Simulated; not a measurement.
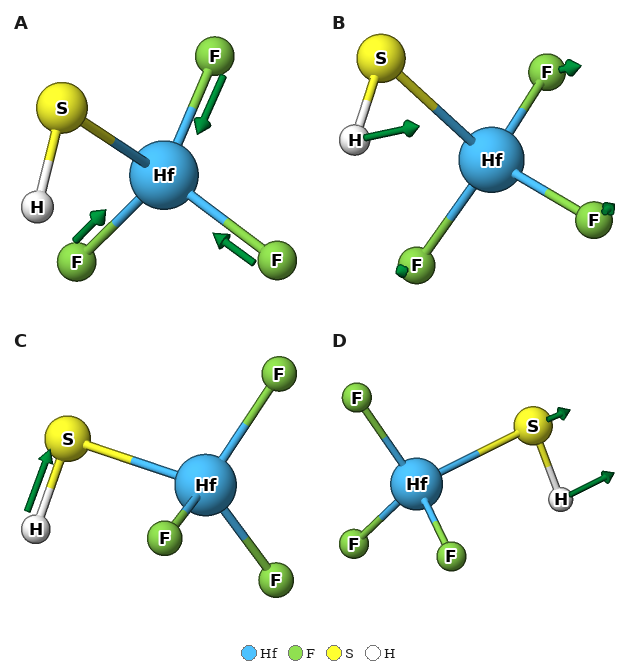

4 normal modes of one molecule or complex, as arrows. Charge 0, singlet. Harmonic vibrations computed with RKS PBE0-D4/def2-TZVP, core potentials on Hf at a stationary point of the same level.

Match the panels to the wavenumbers 176 cm⁻¹, 360 cm⁻¹, 668 cm⁻¹, 2683 cm⁻¹.

A: 668 cm⁻¹, in-phase stretching of 3 Hf–F bonds
B: 176 cm⁻¹
C: 2683 cm⁻¹, S–H stretching
D: 360 cm⁻¹

Timing: the PBE0-D4/def2-TZVP vibrational analysis behind this (6 atoms in its input) took 36 s of wall time on 8 threads of Arm Neoverse V2. The host was shared with other jobs. The program was a development build.
